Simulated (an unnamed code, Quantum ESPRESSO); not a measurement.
# Evanescent states of CsBr, caesium chloride type, lattice constant set to 4.205 Å, part 4 of 4

Aim: how fast states decay in the gap of CsBr, caesium chloride type, lattice constant set to 4.205 Å.

Quantum ESPRESSO 7.5; plane-wave DFT, PBE, GBRV ultrasoft pseudopotentials; cross-check by the unnamed code with PAW datasets.

So far. Step 2 (SCF with pw.x): The run needed 7 iterations to bring the estimated error under 1e-09 Ry.

The structure was built from a prototype and need not be the compound's stable phase.

### 6. Cross-check with the unnamed code

A second code with its own PAW datasets, on the same atoms.

Level of this step: plane-wave DFT, PBE, unnamed-code PAW (unnamed code).

Input file input.yaml:

```yaml
crystal:
  lattice:
    - [4.205, 0.0, 0.0]
    - [0.0, 4.205, 0.0]
    - [0.0, 0.0, 4.205]
  atoms:
    - { symbol: Cs, position: [0.0, 0.0, 0.0] }
    - { symbol: Br, position: [0.5, 0.5, 0.5] }
kpoints:
  mp_grid: { grid: [6, 6, 6] }
hamiltonian:
  xc: pbe
scf:
  occupations: { method: fixed }
  convergence: { dr2_threshold: 1.0e-09 }
output:
  transmission:
    leads: [[0, 0]]
    kpoints: [[0, 0], [0.5, 0], [0.5, 0.5], [0.25, 0]]
    e_range: [-2.07, 6.9]
    de: 0.23
```

Launch:

```bash
dft run input.yaml --threads 2 --pin off --max-ram 4096MiB --backend cpu --events-out ev --progress --plain --runs-dir out
```

Numbers of over 12 decimals in the logs are rounded to 6 here.

Log:

```text
Engine: dft, aarch64-unknown-linux-gnu
Pseudopotentials: kind: paw
Pseudopotential: Cs, paw, valence charge 9, recommended cutoff 420 eV (normal), Cs.paw
Pseudopotential: Br, paw, valence charge 7, recommended cutoff 420 eV (normal), Br.paw
Functional definition: PBE
  parameter kappa = 0.804
  parameter beta = 0.066725
  exchange = pbe_x(kappa = kappa, mu = beta*pi^2/3)
  correlation = pbe_c(beta = beta)
Crystal: 2 atoms, lattice volume = 74.353 Å³
Basis set: ecut = 420 eV, 1419 PW (Γ)
Bands: 12, of which v1, the nominal top of the filled ones, is band 8 counted from 1 (7 counted from 0)
Symmetry: 48 space group operations
Space group: Pm-3m (ITA 221), of the structure as read, at distance tolerance 4.2e-5 Å
k-points: 20 of 216
Non-local potential: Cs, projectors of the file, l = 0: 3, l = 1: 2, l = 2: 2, l = 3: 2
Non-local potential: Br, projectors of the file, l = 0: 2, l = 1: 2, l = 2: 2
PAW form: soft (Blöchl's): semilocal exchange-correlation on the pseudo side does not see the compensation charge
PAW one-centre angular grid: Cs, 194 points (default); XC on 64 Gauss nodes
PAW one-centre angular grid: Br, 110 points (default); XC on 64 Gauss nodes
Initial density: superposition of atomic densities (neutral atoms: chi_scale 0, normalization atom), corrected by the library's trained network
Initial wavefunctions: pseudopotential atomic-orbital guess
Functional: x = pbe(κ = 0.804, μ = 0.219515), c = pbe(β = 0.066725)
SCF iter   1: F=—  HF=-8457.420975 eV  |F-HF|=—  |Δ(HF+E_count)|=         —  Δρ=3.42e-4  dr2=8.93e-5  ethr=1.77e-3  ⟨swp⟩=5.9  Hψ=1372  notcnv=0  defer=31
preconditioner: auto → none  [insulator: Δε(μ)=4.757 eV  Ē_g=11.872 eV  n_scr=6 (ndim 8)  ℏωp=16.1 eV  f_vac=0.000  ε∞_Penn≈2.8]
SCF iter   2: F=—  HF=-8457.421310 eV  |F-HF|=—  |Δ(HF+E_count)|=   3.35e-4  Δρ=1.77e-4  dr2=2.24e-5  ethr=5.58e-7  ⟨swp⟩=3.2  Hψ=720  notcnv=0  defer=38
SCF iter   3: F=—  HF=-8457.421410 eV  |F-HF|=—  |Δ(HF+E_count)|=   1.00e-4  Δρ=3.87e-5  dr2=1.21e-6  ethr=1.40e-7  ⟨swp⟩=2.0  Hψ=433  notcnv=0  defer=37
SCF iter   4: F=—  HF=-8457.421412 eV  |F-HF|=—  |Δ(HF+E_count)|=   1.65e-6  Δρ=2.79e-5  dr2=1.05e-6  ethr=7.54e-9  ⟨swp⟩=2.0  Hψ=380  notcnv=0  defer=20
SCF iter   5: F=—  HF=-8457.421411 eV  |F-HF|=—  |Δ(HF+E_count)|=   2.88e-7  Δρ=5.08e-6  dr2=3.29e-8  ethr=6.55e-9  ⟨swp⟩=2.0  Hψ=361  notcnv=0  defer=20
SCF iter   6: F=-8457.421411 eV  HF=-8457.421411 eV  |F-HF|=3.82e-11  |Δ(HF+E_count)|=   4.29e-9  Δρ=7.89e-7  dr2=7.15e-10  ethr=6.25e-12  ⟨swp⟩=5.6  Hψ=1481  notcnv=0
SCF 1 converged in 6 iterations: F = -8457.421411 eV  dr2 = 7.15e-10
  greatest PAW one-centre occupation: 0.926 electrons in one spin orbital (limit 2), on the Cs atom at site 0 (counted from 0), in its partial waves of l = 0
transmission: 7 of 28 steps passed
transmission: 14 of 28 steps passed
transmission: 21 of 28 steps passed
transmission: 28 of 28 steps passed
SCF converged after 6 iterations
Free energy (F): -8457.421411 eV
Harris-Foulkes:  -8457.421411 eV  (|F-HF|=3.82e-11)
Internal energy: -8457.421411 eV  (E = F + TS)
E sigma→0 (E₀):  -8457.421411 eV
Fermi energy:    3.610563 eV
--- Per-component energies (eV) ---
  E_band       = -48.782712
  E_kinetic    = 277.829752
  E_local      = -392.162034  (includes V_loc(G=0)·N_el)
  E_nonlocal   = 100.462506
  E_hartree    = 114.787964
  E_xc         = -440.473868
  E_vxc        = -232.207649  (∫ρ·V_xc dr)
  E_paw        = -7313.313183  (= ΣΔE_a)
  E_vpaw       = -32.281675  (= ΣTr[D̂ρ^β])
  E_aug_tail   = -0.000001  (compensation charges beyond the density's cutoff)
  E_ewald      = -804.552547
  E_smearing   = -0.000000  (= −TS)
  E_closure    = 0.000000  (closes the sum)
  Σ components = -8457.421411   (vs F -8457.421411, Δ=0.00e0)
--- Band table (eV; the first three rows and the last of 20) ---
  k-point 0: bands = [... 4 lower, -2.6575, 3.6106, 3.6106, 3.6106, 8.3622, 8.4543, 8.4543, 12.9196]
  k-point 1: bands = [... 4 lower, -2.6251, 3.1570, 3.5473, 3.5473, 8.6399, 9.0566, 9.1154, 12.7478]
  k-point 2: bands = [... 4 lower, -2.5581, 2.4485, 3.4162, 3.4162, 9.1392, 10.4264, 10.6691, 12.5208]
  k-point 19: bands = [... 4 lower, -3.1218, 2.2769, 2.2769, 2.2769, 12.2154, 12.2154, 12.2154, 13.0506]
--- Transmission ---
  basis      : 149 plane waves across, 7 finite elements along
  points     : 4, as listed
  energies   : 40 from -2.070000 to 6.900000 eV about the Fermi level, 0.230000 eV apart; the leads are filled to 2.375837 eV, and channels, transmission and decay are at 2.300000 eV
  crystal 0  : Cs1Br1, at the sites [0, 0], period 4.2050 Å: whole cells are its period
    offset         : up to 0.0000 Å between an atom of the period and one for which it stands
    channels       : 0.000000e0 a spin
    conductance    : none, the energies end too early or step too widely for 300 K: set another output.transmission.e_range or a lower de, or, where they end at an eighth of basis.ecutwfc, a higher one
    slowest decay  : 0.3138 /Å at (0.0000, 0.0000)
```

Elapsed: 70 s, on 2 threads of Arm Neoverse N1, shared host; peak memory 0.41 GiB.

This step gave:

| Item | Value |
| --- | --- |
| free energy | -8457.4214 eV |
| symmetry operations | 48 |
| slowest decay at the grid energy nearest mid-gap | 0.3138 Å⁻¹ |
| peak of the smallest κ at the zone centre | 0.3140 Å⁻¹ |
| peak of the smallest κ at (1/2, 0) | 0.5210 Å⁻¹ |
| peak of the smallest κ at (1/2, 1/2) | 0.3454 Å⁻¹ |
| peak of the smallest κ at (1/4, 0) | 0.4352 Å⁻¹ |
| valence top, on the run's zero | 3.611 eV |

K across = (0, 0) in the cell's reciprocal vectors; values within 0.0025 1/Å of each other count once, columns are sorted by size at each energy, a dash where no further value was kept. Table of Im kz of the slowest decaying states by energy, zero at the highest filled level of the SCF mesh:

```tsv
energy (eV)	decay 1 (Å⁻¹)	decay 2 (Å⁻¹)	decay 3 (Å⁻¹)
-2.07	0.335	0.610	0.744
-1.38	0.601	0.659	1.34
-0.69	0.486	0.585	1.27
0.00	0.00145	0.564	1.19
0.69	0.241	0.536	0.652
1.38	0.297	0.501	0.912
2.07	0.314	0.458	0.909
2.76	0.305	0.406	0.793
3.45	0.272	0.339	0.654
4.14	0.203	0.245	0.471
4.83	0.0348	0.0671	0.805
5.52	0.756	1.12	1.14
6.21	0.154	0.699	1.02
6.90	0.208	0.629	0.908
```

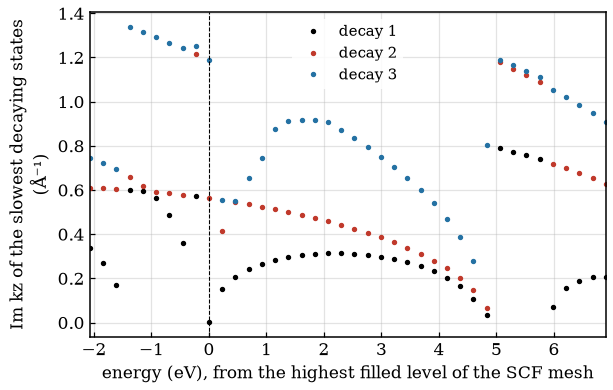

Im kz of the slowest decaying states against energy.

K across = (0, 0) in the cell's reciprocal vectors. The Re kz of states that move upwards by energy, zero at the highest filled level of the SCF mesh:

```tsv
energy (eV)	channel 1 (Å⁻¹)	channel 2 (Å⁻¹)	channel 3 (Å⁻¹)
-2.07	-	-	-
-1.61	-	-	-
-0.92	-0.404	-	-
-0.46	-0.251	-	-
0.00	-	-	-
0.46	-	-	-
1.15	-	-	-
1.61	-	-	-
2.07	-	-	-
2.76	-	-	-
3.22	-	-	-
3.68	-	-	-
4.37	-	-	-
4.83	0.0789	-	-
5.29	0.202	0.216	0.393
5.75	0.296	0.306	0.596
6.44	0.408	0.428	-
6.90	0.475	0.515	-
```

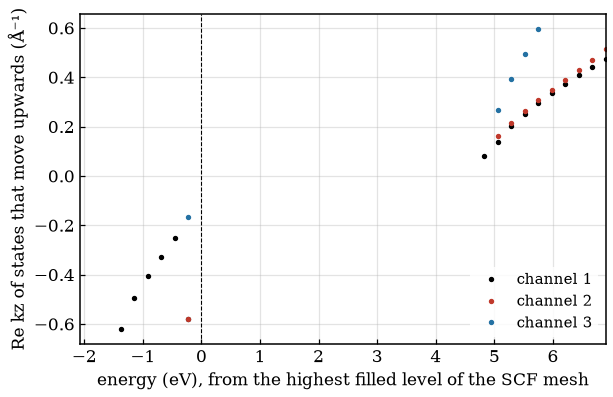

Re kz of states that move upwards, plotted against energy.

K across = (1/2, 0) in the cell's reciprocal vectors; values within 0.0025 1/Å of each other count once, columns are sorted by size at each energy, a dash where no further value was kept. The Im kz of the slowest decaying states by energy, zero at the highest filled level of the SCF mesh:

```tsv
energy (eV)	decay 1 (Å⁻¹)	decay 2 (Å⁻¹)	decay 3 (Å⁻¹)
-2.07	0.325	0.735	0.976
-0.92	0.544	0.675	0.879
0.00	0.169	0.306	0.365
0.92	0.475	0.495	0.609
2.07	0.519	0.527	0.612
2.99	0.497	0.517	0.541
3.91	0.422	0.461	0.471
5.06	0.196	0.266	0.325
5.98	0.388	0.439	0.451
```

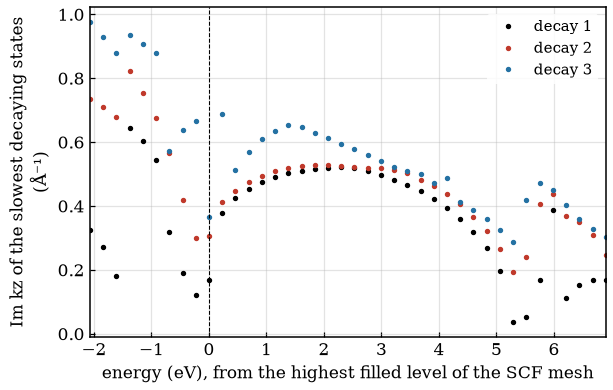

Im kz of the slowest decaying states, plotted against energy.

K across = (1/2, 1/2) in the cell's reciprocal vectors; values within 0.0025 1/Å of each other count once, columns are sorted by size at each energy, a dash where no further value was kept. Table of Im kz of the slowest decaying states by energy, zero at the highest filled level of the SCF mesh:

```tsv
energy (eV)	decay 1 (Å⁻¹)	decay 2 (Å⁻¹)	decay 3 (Å⁻¹)
-2.07	0.385	0.424	0.582
-1.61	0.243	0.280	0.581
-0.92	0.574	-	-
-0.46	0.195	0.566	1.47
0.00	0.0646	0.372	0.554
0.46	0.227	0.461	0.540
1.15	0.307	0.514	0.541
1.61	0.332	0.493	0.576
2.07	0.344	0.469	0.602
2.76	0.343	0.425	0.628
3.22	0.332	0.390	0.640
3.68	0.312	0.349	0.647
4.37	0.265	0.270	0.650
4.83	0.194	0.215	0.648
5.29	0.0255	0.132	0.641
5.75	0.622	0.708	1.42
6.44	0.500	0.646	1.35
6.90	0.342	0.628	1.30
```

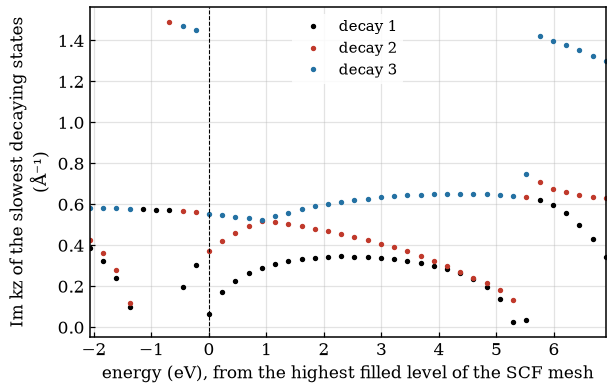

Im kz of the slowest decaying states against energy.

K across = (1/4, 0) in the cell's reciprocal vectors; values within 0.0025 1/Å of each other count once, columns are sorted by size at each energy, a dash where no further value was kept. Im kz of the slowest decaying states against energy, zero at the highest filled level of the SCF mesh:

```tsv
energy (eV)	decay 1 (Å⁻¹)	decay 2 (Å⁻¹)	decay 3 (Å⁻¹)
-2.07	0.519	0.615	0.862
-1.61	0.483	0.536	0.832
-0.92	0.294	0.458	0.757
-0.46	0.0248	0.337	0.646
0.00	0.190	0.529	0.623
0.46	0.336	0.614	0.770
1.15	0.409	0.678	0.698
1.61	0.429	0.645	0.693
2.07	0.435	0.602	0.693
2.76	0.424	0.549	0.673
3.22	0.403	0.518	0.650
3.68	0.371	0.488	0.619
4.37	0.294	0.442	0.557
4.83	0.213	0.405	0.501
5.29	0.357	0.424	0.582
5.75	0.280	0.411	0.574
6.44	0.152	0.263	0.482
6.90	0.294	0.306	0.404
```

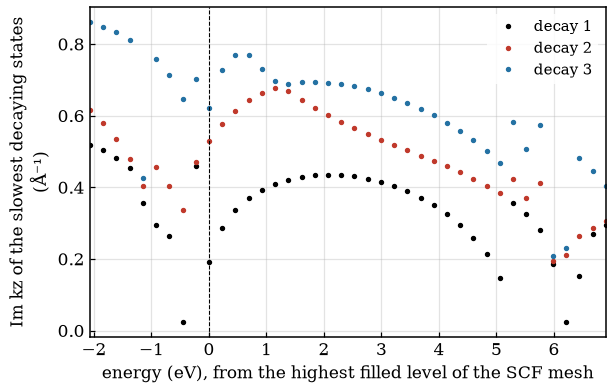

Im kz of the slowest decaying states against energy.

### 7. Worked from the printed numbers

T falls as exp(−2κd). With κ = 0.313 1/Å, 10 Å of barrier pass exp(−2 × 0.313 × 10) = 0.0019 of that channel, interfaces aside.

### 8. Summary of results

```yaml
gap_on_the_scf_mesh: 4.75 eV
smallest_kappa_at_mid_gap_among_the_four_k_points_at_the_zone_centre: 0.313 Å⁻¹
peak_of_the_smallest_kappa_in_the_stop_band_at_the_zone_centre: 0.314 Å⁻¹
peak_of_the_smallest_kappa_in_the_stop_band_at_1_over_2_0: 0.520 Å⁻¹
peak_of_the_smallest_kappa_in_the_stop_band_at_1_over_2_1_over_2: 0.346 Å⁻¹
peak_of_the_smallest_kappa_in_the_stop_band_at_1_over_4_0: 0.435 Å⁻¹
energy_of_the_peak_at_the_zone_centre_over_the_highest_filled_level: 2.07 eV
peak_at_the_zone_centre_by_dft: 0.314 Å⁻¹
```

With a gap of 4.75 eV on the mesh, the smallest κ at mid-gap among the four k points, at the zone centre is 0.313 Å⁻¹ (PBE, GBRV ultrasoft). For a barrier with the Fermi level at mid-gap the slowest state found, at the zone centre, loses a factor of ten in probability every 3.7 Å or so. Stop bands away from the zone centre are mostly wider than the gap, so their peaks can lie above the conduction bottom. At the zone centre pwcond's peak is 0.314 and the unnamed code's 0.314 1/Å, 0 % apart. A semilocal gap is too small, often by a third to a half and by more in narrow-gap crystals, so real barriers decay faster. Spin-orbit coupling is left out; depending on the atoms that carry the levels of interest, it can split and shift them by tens to hundreds of meV.

[Logs are printed without paths, hosts, clocks, repeated set-up lines and the standing remarks that a program may print on its own settings, such as how far it seeks lower states.]

[Hosts, paths, dates, database ids (printed as entryN), source tags and the programs' standing remarks are cut or masked in the printed files.]

[Maps of the electrostatic potential energy from the unnamed code leave out the sawtooth potential of an applied field or a dipole correction, so their vacuum need not be flat; planar profiles and work functions include it.]
